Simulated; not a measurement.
## A correction line for wB97X-V/def2-TZVPP: vertical ionisation energy

The vertical ionisation energy (cation less neutral) in eV of 8 molecular compounds of Zr: x at wB97X-V/def2-TZVPP, y at CCSD(T)/def2-TZVPP. Shapes, held fixed at every level: PBE0-D4/def2-TZVP. Flexible molecules stand in one conformer, not always the lowest. Programs: an electronic-structure code.

```
                                         molecule  x (eV)  y (eV)
     CH6O3SeZr (SMILES C[Se][Zr]([OH])([OH])[OH])    8.10    8.08
  C2H9IN2OZr (SMILES C[N](C)[Zr]([NH2])([OH])[I])    8.33    8.34
    C2H7ClO2SZr (SMILES C[O][Zr]([OH])([Cl])[S]C)    8.90    8.85
  C2H7ClFNSZr (SMILES C[N](C)[Zr]([F])([SH])[Cl])    9.17    9.25
                                     Zr(CH3)3(OH)    9.41       ?
C3H8Cl3NZr (SMILES CC(C)[NH][Zr]([Cl])([Cl])[Cl])    9.50    9.50
               ZrI4 (SMILES [I][Zr]([I])([I])[I])    9.89    9.65
      C3H5FO2Zr (SMILES C#[C][Zr]([OH])([F])[O]C)   10.09   10.20
```

Question: Fit y = c + s·x to the known rows and predict y for Zr(CH3)3(OH).

Answer: 
1. Means of the 7 rows: x = 9.1400, y = 9.124.
2. Σ(Δx)² = 3.3908, Σ(Δx·Δy) = 3.3424, so the slope is 3.3424/3.3908 = 0.98573.
3. Intercept: 9.124 − (0.98573) × 9.1400 = 0.114. The largest residual of the fit is 0.21.
4. Zr(CH3)3(OH): 0.114 + 0.98573 × 9.41 = 9.39 eV.

CCSD(T)/def2-TZVPP gives 9.36 eV, so the prediction is off by +0.03 eV, within the largest residual. Uncorrected, wB97X-V/def2-TZVPP misses it by +0.05 eV, and the other rows by 0.07 on average. The line removes about 40 % of this miss. Left out in turn, the other rows are missed by 0.11 eV on average, worse than no correction. Cations run unrestricted. For atoms past krypton def2 sets carry core potentials with scalar relativity. Relativity is left out for Se. Outer-core shells of I, Se, Zr are correlated, in sets that cover them unevenly.

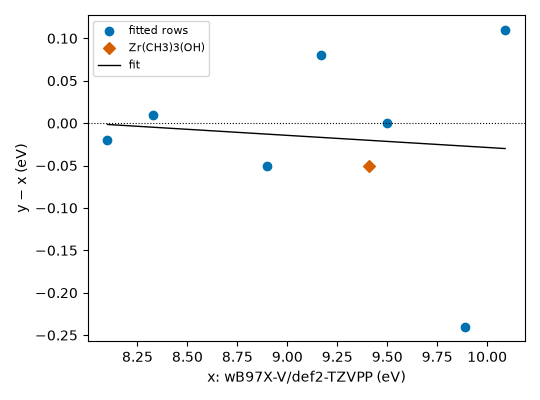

The correction y − x against x, with the fitted line and the withheld molecule.

Wall-clock times with 5 to 16 atoms in the input: wB97X-V/def2-TZVPP single point (8 runs), 3.9 to 13 s each; CCSD(T)/def2-TZVPP single point (8 runs), 11 to 31 s each. They ran on one NVIDIA H100 GPU, with 2 to 4 threads of AMD EPYC 7R13 (where recorded). Launch command of the longest: `dft run in.yaml --threads 4 --pin off --events-out ev --progress --plain --max-ram 66560MiB --backend cuda --devices 0, --max-vram 37GiB`. Each time covers all that its run computed. Some hosts and some GPUs were shared, and the program was a development build.
